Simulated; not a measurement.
# Electroresistance of NbB2/GaN/NbC, part 3 of 7

Wanted: the change of resistance of NbB2/GaN/NbC with the barrier's polarity. The lower electrode is NbB2 AlB2(0001), the upper one NbC rock salt(111); the barrier is GaN zinc blende(111) (whole bilayers). In the first transport cell, after relaxation, the nearest pair of electrode and barrier is Nb–N at 2.09 Å, along the normal, at the lower face and Nb–Ga at 3.07 Å, at a slant, at the upper one. All share a net of side 3.11 Å, which strains the lower electrode by +0.0 %, the upper one by -2.3 % and the barrier by -3.3 %, against typed lattice constants near PBE's. The first steps treat the bulk electrodes alone.

PBE DFT, plane waves, PAW files (the session's first sound run).

So far: The structure; Layer spacing of the electrode, 3 atoms, electrode NbB2 AlB2(0001); The strained electrode, 6 atoms, electrode NbC rock salt(111).

## (4) Relaxation, polarity N face on the lower electrode

System of this step: NbB2/GaN/NbC. The cell holds 18 atoms: 4 B, 4 Nb, 4 N, 4 Ga and 2 C. Cell: a = 3.110 Å, b = 3.110 Å, c = 38.366 Å, α = 90.0°, β = 90.0°, γ = 120.0°. Vacuum lies along c.

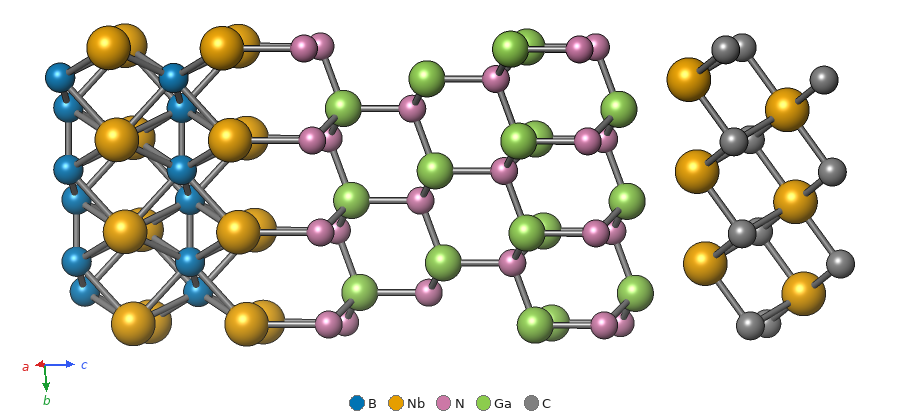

The cell of this step (boron blue, niobium orange, nitrogen pink, gallium green, carbon grey). 1×3×1 cells are drawn. Some periodic images of atoms are drawn too.

The starting distances are typed guesses, too rough for a quantity that is exponential in distance. A short slab in vacuum serves: only the barrier and the layers next to it are taken over, and later cells can add or drop layers in the barrier's middle. The dipole correction removes the field that unlike faces would set up across the vacuum.

File input.yaml:

```yaml
crystal:
  lattice:
    - [3.11, 0.0, 0.0]
    - [-1.555, 2.6933390058, 0.0]
    - [0.0, 0.0, 38.3657641213]
  atoms:
    - { symbol: B, position: [0.33333333, 0.66666667, 0.2085192406] }
    - { symbol: B, position: [0.66666667, 0.33333333, 0.2085192406] }
    - { symbol: Nb, position: [0.0, 0.0, 0.251786983] }
    - { symbol: B, position: [0.33333333, 0.66666667, 0.2950547255] }
    - { symbol: B, position: [0.66666667, 0.33333333, 0.2950547255] }
    - { symbol: Nb, position: [0.0, 0.0, 0.3383224679] }
    - { symbol: "N", position: [0.0, 0.0, 0.4008782401] }
    - { symbol: Ga, position: [0.33333333, 0.66666667, 0.4183957543] }
    - { symbol: "N", position: [0.33333333, 0.66666667, 0.470948297] }
    - { symbol: Ga, position: [0.66666667, 0.33333333, 0.4884658112] }
    - { symbol: "N", position: [0.66666667, 0.33333333, 0.5410183539] }
    - { symbol: Ga, position: [0.0, 0.0, 0.5585358681] }
    - { symbol: "N", position: [0.0, 0.0, 0.6110884108] }
    - { symbol: Ga, position: [0.33333333, 0.66666667, 0.628605925] }
    - { symbol: Nb, position: [0.66666667, 0.33333333, 0.688294368] }
    - { symbol: C, position: [0.0, 0.0, 0.7226898318] }
    - { symbol: Nb, position: [0.33333333, 0.66666667, 0.7570852956] }
    - { symbol: C, position: [0.66666667, 0.33333333, 0.7914807594] }
kpoints:
  mp_grid: { grid: [8, 8, 1] }
scf:
  occupations: { method: fermi_dirac, width: 0.1 }
  max_iter: 150
hamiltonian:
  xc: pbe
efield:
  axis: 3
  dipole_correction: true
relax:
  f_tol: 0.04
  max_steps: 90
output:
  forces: true
```

On the command line:

```console
dft run input.yaml --threads 4 --pin off --max-ram 12288MiB --backend cpu --events-out ev --progress --plain --runs-dir out
```

Numbers of over 12 decimals in the logs are rounded to 6 here.

The program printed:

```text
[...]
Crystal: 18 atoms, lattice volume = 321.363 Å³
Basis set: ecut = 420 eV, 6225 PW (Γ), exchange–correlation on 48×48×540 points (8 copies of the dense FFT grid, shifted against one another)
Bands: 90, of which v1, the nominal top of the filled ones, is band 72 counted from 1 (71 counted from 0)
Symmetry: 6 space group operations
[...]
k-points: 10 of 64 (time reversal used)
[...]
SCF iter   1: F=—  HF=-36005.350656 eV  |F-HF|=—  |Δ(HF+E_count)|=         —  Δρ=6.89e-3  dr2=2.26e0  ethr=1.77e-3  p=-0.023 e·Å  D=-1.32e-2 V/Å  ΔV_dip=0.51 eV  dr2_dipole=1.78e0  V_vac-E_F(+/−)=6.53/6.03 eV  ⟨swp⟩=7.4  Hψ=4039  notcnv=0  defer=20
efield: sawtooth ramp at fractional position 0.9500 (placed from the atoms, in the widest stretch of the axis that holds none; the zero of the levels goes with the place), width 0.1000; the density the first Hamiltonian is built on has a dipole p = -0.023 e·Å; the dipole correction subtracts the counter field D = -1.32e-2 V/Å, which shifts the + side's vacuum level by +0.51 eV against the − side's; the planar-averaged density in the ramp window peaks in size at 5.1e-5 e/Å³
[...]
SCF iter   2: F=—  HF=-36005.313312 eV  |F-HF|=—  |Δ(HF+E_count)|=   3.73e-2  Δρ=3.15e-3  dr2=2.59e-1  ethr=1.57e-3  p=-0.014 e·Å  D=-8.07e-3 V/Å  ΔV_dip=0.31 eV  dr2_dipole=1.82e-1  V_vac-E_F(+/−)=6.51/6.20 eV  ⟨swp⟩=2.0  Hψ=1105  notcnv=0  defer=22
[...]
SCF iter   6: F=-36005.308612 eV  HF=-36005.308646 eV  |F-HF|=3.50e-5  |Δ(HF+E_count)|=   8.23e-6  Δρ=6.16e-5  dr2=3.45e-5  ethr=2.78e-8  p=-0.015 e·Å  D=-8.42e-3 V/Å  ΔV_dip=0.32 eV  dr2_dipole=3.04e-6  V_vac-E_F(+/−)=6.53/6.20 eV  ⟨swp⟩=4.0  Hψ=4225  notcnv=0
SCF 1 converged in 6 iterations: F = -36005.308612 eV  dr2 = 3.45e-5
[...]
relax step   1: F+E_penalty+E_count = -36005.30861150 eV  Δ(F+E_penalty+E_count) = +0.000e0 eV  max|allowed force component| = 2.728e0 eV/Å  Δτ_max = 0.0000 Å  (6 SCF iters, dr2 threshold 4.00e-5 eV, accepted)
[...]
SCF iter   1: F=—  HF=-36006.645608 eV  |F-HF|=—  |Δ(HF+E_count)|=         —  Δρ=1.82e-2  dr2=6.62e0  ethr=3.10e-3  p=-0.015 e·Å  D=-8.42e-3 V/Å  ΔV_dip=0.32 eV  dr2_dipole=4.94e0  V_vac-E_F(+/−)=6.60/6.27 eV  ⟨swp⟩=4.7  Hψ=2425  notcnv=0  defer=26
efield: sawtooth ramp at fractional position 0.9500 (handed on by an earlier solve), width 0.1000; the density the first Hamiltonian is built on has a dipole p = -0.015 e·Å; the dipole correction subtracts the counter field D = -8.42e-3 V/Å, which shifts the + side's vacuum level by +0.32 eV against the − side's; the planar-averaged density in the ramp window peaks in size at 1.2e-5 e/Å³
[...]
SCF iter   2: F=—  HF=-36006.350456 eV  |F-HF|=—  |Δ(HF+E_count)|=   2.95e-1  Δρ=8.79e-3  dr2=4.60e-1  ethr=3.10e-3  p=-0.021 e·Å  D=-1.20e-2 V/Å  ΔV_dip=0.46 eV  dr2_dipole=5.91e-2  V_vac-E_F(+/−)=6.52/6.06 eV  ⟨swp⟩=2.4  Hψ=1480  notcnv=0  defer=38
[...]
SCF iter   7: F=-36006.254133 eV  HF=-36006.254156 eV  |F-HF|=2.29e-5  |Δ(HF+E_count)|=   2.26e-6  Δρ=4.87e-5  dr2=2.82e-5  ethr=6.94e-8  p=-0.022 e·Å  D=-1.26e-2 V/Å  ΔV_dip=0.48 eV  dr2_dipole=6.96e-7  V_vac-E_F(+/−)=6.68/6.20 eV  ⟨swp⟩=4.0  Hψ=3636  notcnv=0
SCF 2 converged in 7 iterations: F = -36006.254133 eV  dr2 = 2.82e-5
relax step   2: F+E_penalty+E_count = -36006.25413348 eV  Δ(F+E_penalty+E_count) = -9.455e-1 eV  max|allowed force component| = 1.560e0 eV/Å  Δτ_max = 0.1987 Å  (7 SCF iters, dr2 threshold 1.00e-4 eV, accepted)
[...]
SCF iter   6: F=-36006.470502 eV  HF=-36006.470498 eV  |F-HF|=3.23e-6  |Δ(HF+E_count)|=   3.75e-5  Δρ=4.85e-5  dr2=6.81e-6  ethr=6.94e-8  p=-0.031 e·Å  D=-1.77e-2 V/Å  ΔV_dip=0.68 eV  dr2_dipole=5.47e-7  V_vac-E_F(+/−)=6.83/6.15 eV  ⟨swp⟩=3.8  Hψ=4179  notcnv=0
SCF 3 converged in 6 iterations: F = -36006.470502 eV  dr2 = 6.81e-6
relax step   3: F+E_penalty+E_count = -36006.47050169 eV  Δ(F+E_penalty+E_count) = -2.164e-1 eV  max|allowed force component| = 6.971e-1 eV/Å  Δτ_max = 0.1518 Å  (6 SCF iters, dr2 threshold 1.00e-4 eV, accepted)
[...]
relax step   4: F+E_penalty+E_count = -36006.52573760 eV  Δ(F+E_penalty+E_count) = -5.524e-2 eV  max|allowed force component| = 1.749e-1 eV/Å  Δτ_max = 0.1348 Å  (6 SCF iters, dr2 threshold 9.71e-5 eV, accepted)
[...]
relax step   5: F+E_penalty+E_count = -36006.52985467 eV  Δ(F+E_penalty+E_count) = -4.117e-3 eV  max|allowed force component| = 4.139e-2 eV/Å  Δτ_max = 0.0245 Å  (6 SCF iters, dr2 threshold 1.93e-6 eV, accepted)
SCF iter   1: F=—  HF=-36006.530789 eV  |F-HF|=—  |Δ(HF+E_count)|=         —  Δρ=7.12e-4  dr2=3.70e-3  ethr=2.83e-5  p=-0.031 e·Å  D=-1.73e-2 V/Å  ΔV_dip=0.66 eV  dr2_dipole=1.05e-4  V_vac-E_F(+/−)=6.81/6.15 eV  ⟨swp⟩=2.0  Hψ=1529  notcnv=0  defer=43
[...]
SCF iter   6: F=-36006.530072 eV  HF=-36006.530072 eV  |F-HF|=4.53e-8  |Δ(HF+E_count)|=   1.10e-7  Δρ=4.14e-6  dr2=6.34e-8  ethr=6.94e-11  p=-0.031 e·Å  D=-1.73e-2 V/Å  ΔV_dip=0.67 eV  dr2_dipole=5.26e-9  V_vac-E_F(+/−)=6.82/6.15 eV  ⟨swp⟩=6.0  Hψ=3837  notcnv=0
SCF 6 converged in 6 iterations: F = -36006.530072 eV  dr2 = 6.34e-8
relax step   6: F+E_penalty+E_count = -36006.53007174 eV  Δ(F+E_penalty+E_count) = -2.171e-4 eV  max|allowed force component| = 1.802e-2 eV/Å  Δτ_max = 0.0084 Å  (6 SCF iters, accepted)
SCF converged after 6 iterations
Free energy (F): -36006.530072 eV
[...]
Internal energy: -36006.386426 eV  (E = F + TS)
E sigma→0 (E₀):  -36006.458249 eV
Entropy (-TS):   -0.143645 eV (-7.980 meV/atom)
Fermi energy:    6.016282 eV
Dipole field:    D = -0.017412 V/Å  (p = -0.030923 e·Å, saw-weighted, corrected)
Work function:   Φ+ = 6.8196 eV   Φ− = 6.1516 eV
Levels:          The Fermi level and band energies are counted from a zero that moves with the ramp; work functions are not
[...]
--- Forces (eV/Å), atoms counted from 1 ---
  atom   1  B      0.00000000     0.00000000     0.00154934
  atom   2  B      0.00000000     0.00000000     0.00119732
  atom   3  Nb     0.00000000     0.00000000    -0.00343024
  atom   4  B      0.00000000     0.00000000     0.00531019
  atom   5  B     -0.00000000     0.00000000     0.00080571
  atom   6  Nb    -0.00000000     0.00000000    -0.00105224
  atom   7  N      0.00000000     0.00000000    -0.01335303
  atom   8  Ga     0.00000000    -0.00000000     0.01801657
  atom   9  N      0.00000000     0.00000000    -0.01053809
  atom  10  Ga     0.00000000     0.00000000     0.00637476
  atom  11  N      0.00000000     0.00000000    -0.00885819
  atom  12  Ga     0.00000000     0.00000000     0.00950831
  atom  13  N      0.00000000     0.00000000    -0.00785504
  atom  14  Ga     0.00000000     0.00000000     0.00251634
  atom  15  Nb     0.00000000     0.00000000    -0.00484564
  atom  16  C      0.00000000     0.00000000     0.00776717
  atom  17  Nb     0.00000000     0.00000000    -0.00557791
  atom  18  C     -0.00000000     0.00000000     0.00245001
  max |Σ_I F_I| component: 1.47e-5 eV/Å
--- Relaxed structure (6 steps of the walk, 6 accepted, 0 SCFs on fresh bases) ---
  F+E_penalty+E_count = -36006.53007174 eV   max|allowed force component| = 1.802e-2 eV/Å
  atoms:
    - { symbol: B, position: [0.333333, 0.666667, 0.214851] }
    - { symbol: B, position: [0.666667, 0.333333, 0.214868] }
    - { symbol: Nb, position: [0, 0, 0.257157] }
    - { symbol: B, position: [0.333333, 0.666667, 0.300686] }
    - { symbol: B, position: [0.666667, 0.333333, 0.300671] }
    - { symbol: Nb, position: [0, 0, 0.342111] }
    - { symbol: N, position: [0, 0, 0.396579] }
    - { symbol: Ga, position: [0.333333, 0.666667, 0.415603] }
    - { symbol: N, position: [0.333333, 0.666667, 0.466337] }
    - { symbol: Ga, position: [0.666667, 0.333333, 0.485234] }
    - { symbol: N, position: [0.666667, 0.333333, 0.535808] }
    - { symbol: Ga, position: [0, 0, 0.554782] }
    - { symbol: N, position: [0, 0, 0.605440] }
    - { symbol: Ga, position: [0.333333, 0.666667, 0.626326] }
    - { symbol: Nb, position: [0.666667, 0.333333, 0.691360] }
    - { symbol: C, position: [0, 0, 0.720528] }
    - { symbol: Nb, position: [0.333333, 0.666667, 0.759710] }
    - { symbol: C, position: [0.666667, 0.333333, 0.786694] }
```

The job ended after 19 s (4 threads of Intel Xeon 6975P-C (Granite Rapids), shared host; peak memory 1.1 GiB).

Step by step:

```
step  energy less that of the first step (eV)  largest force component (eV/Å)
   1                                   0.0000                          2.7281
   2                                  -0.9455                          1.5597
   3                                  -1.1619                          0.6971
   4                                  -1.2171                          0.1749
   5                                  -1.2212                          0.0414
   6                                  -1.2215                          0.0180
```

The run keeps the 6 symmetry operations that it works with, so distortions that break them were not tested.

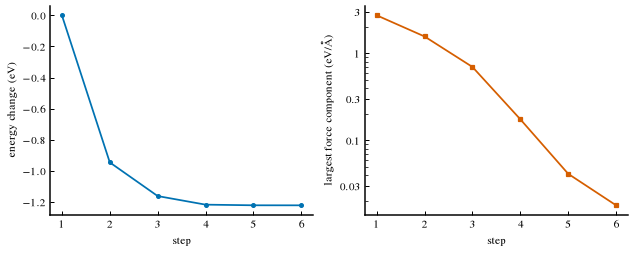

Energy and largest force along the relaxation.

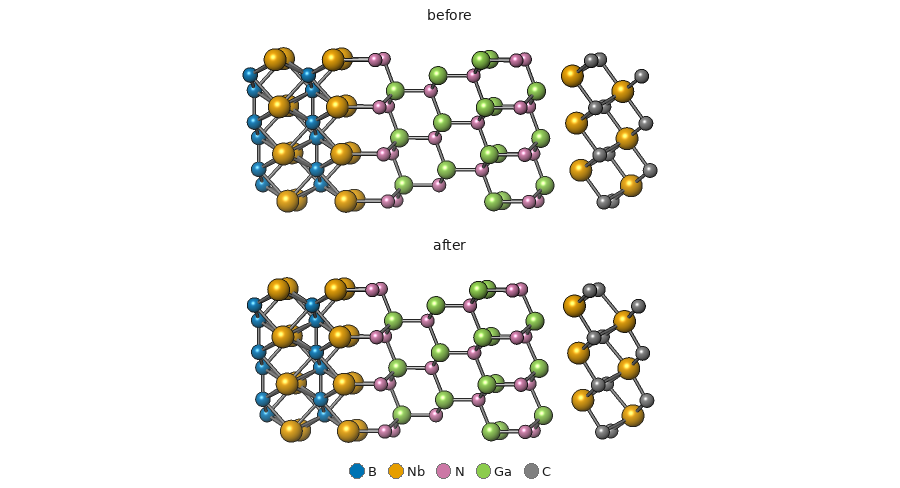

Before and after, at one scale.

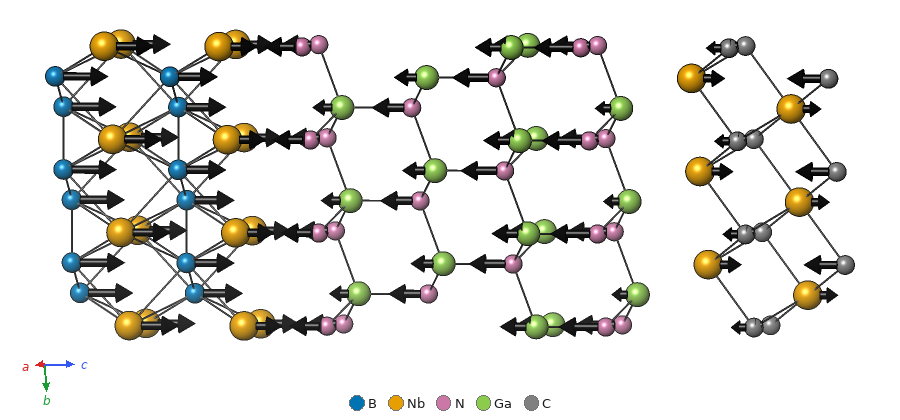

Displacements in the relaxation, exaggerated; the longest in the cell stands for 0.24 Å. 1×3×1 cells are drawn. Some periodic images of atoms are drawn too.

The atoms that moved most (Å):

```
atom     dx     dy      dz  length
  B2  0.000  0.000   0.244   0.244
  B1  0.000  0.000   0.243   0.243
 N13  0.000  0.000  -0.217   0.217
  B4  0.000  0.000   0.216   0.216
  B5  0.000  0.000   0.215   0.215
 Nb3  0.000  0.000   0.206   0.206
 N11  0.000  0.000  -0.200   0.200
 C18  0.000  0.000  -0.184   0.184
```

This step gave:

```yaml
free_energy: -36006.5301 eV
fermi_energy: 6.016 eV
work_function_upper_face: 6.820 eV
work_function_lower_face: 6.152 eV
dipole_moment: -0.03092 e·Å
dipole_field: -0.01741 V/Å
```

The largest force component on a free atom ends at 0.018 eV/Å. The work functions of the outer faces are 6.15 and 6.82 eV.

[end of part 3 of 7]

[Logs are printed without paths, hosts, clocks, repeated set-up lines and the standing remarks that a program may print on its own settings, such as how far it seeks lower states.]

[Hosts, paths, dates, database ids (printed as entryN), source tags and the programs' standing remarks are cut or masked in the printed files.]
